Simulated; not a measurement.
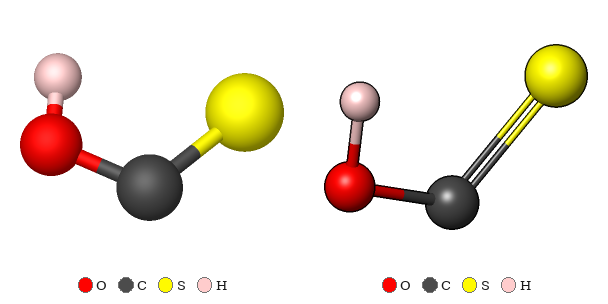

Both panels show the same species.

State: charge −1, singlet. Computed geometry: PBE0-D4/def2-TZVPD optimisation. No frequency run is at hand to confirm it as a minimum.

Description:

It has 4 atoms: 1 carbon, 1 hydrogen, 1 oxygen and 1 sulfur (CHOS⁻). As SMILES it reads `O[C-]=S`. The point group is Cs. All atoms lie on one plane. Coordination: 1 O bent; 1 C bent.

Run time: the PBE0-D4/def2-TZVPD relaxation behind this (4 atoms in its input) took 8.5 s of wall time on 2 threads of Intel Xeon Platinum 8488C. The host was shared, so the time is rough. The program was a development build.
